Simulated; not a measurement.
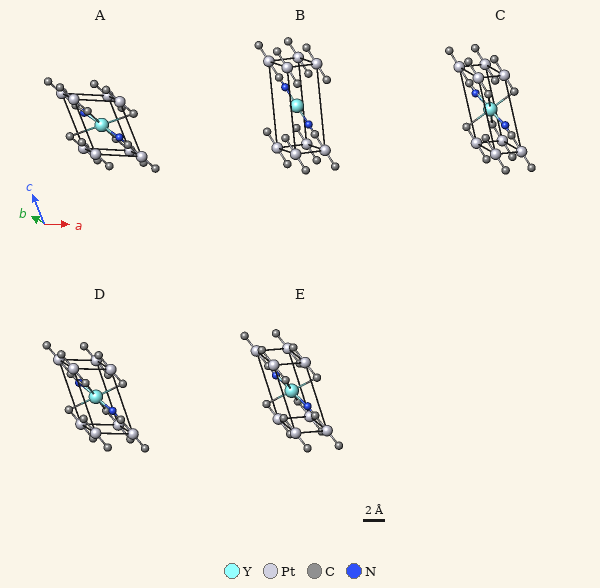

5 geometries from one relaxation of crystalline YPtC2N2 (a generated structure, set up in P-1) (coarse preliminary run), in shuffled order. The picture is a ball-and-stick view of the cell of the calculation, seen slightly off an axis.

Level of theory: DFT PBE, scalar-relativistic, plane waves, PAW. Settings: plane-wave cutoff 420 eV; k-point mesh 4 × 4 × 2; occupations gaussian; smearing width 0.1 eV; no spin polarisation; cell and atoms relaxed; force threshold 0.04 eV/Å; at most 70 steps.

Put them in the order of the run, from the start to the converged end.

Answer. B, C, E, D, A. They are steps 0, 5, 10, 15, 29, at +618 meV per atom, +329 meV per atom, +200 meV per atom, +139 meV per atom relative to the last. The largest moves relative to the cell, 1.11 Å, are those of N atoms. Largest moves by element: N 1.11 Å, C 0.69 Å. Pt and Y stay in place. The drawn cell changes as follows: a 4.011 → 5.747 Å (+43.3 %), b 4.548 → 3.623 Å (−20.3 %), c 8.619 → 5.840 Å (−32.2 %), α 76.1° → 72.2°, β 85.7° → 108.1°, γ 69.9° → 72.4°; the volume changes by −31.0 %. Among the contacts that change: Pt–Y 4.604 → 2.913 Å, N–Y 3.952 → 2.400 Å, C–Y 4.110 → 3.308 Å, C–Y 3.977 → 3.443 Å. New near contacts form, among them: N–Y (3.95 → 2.40 Å). Among the angles between lasting bonds that change: Y–N–C 180.0° → 131.4°. The space group stays P-1 (No. 2). The energy falls by 618 meV per atom in 26 accepted moves (29 points after the start). Largest force component: 1.9 eV/Å at the start, 0.022 eV/Å at the end. The pressure goes from 1.49 to 0.04 GPa. At 3 points the geometry stayed and the basis and grid were re-selected for the new cell (energy shift of 45.8 meV per atom at most each time).

Limits of the set-up: the k-point mesh may be coarse for a cell with partly filled bands.

Cost: the PBE cell relaxation behind this (6 atoms in its input) took 1.8 min (wall time) on one thread of AMD EPYC 7R13 (Zen 3), with a peak memory of 0.49 GiB. Command: `dft run input.yaml --threads 1 --pin off --max-ram 2560MiB --backend cpu --events-out ev --progress --plain --runs-dir out`. The host was shared, so the time is rough. The program was a development build.
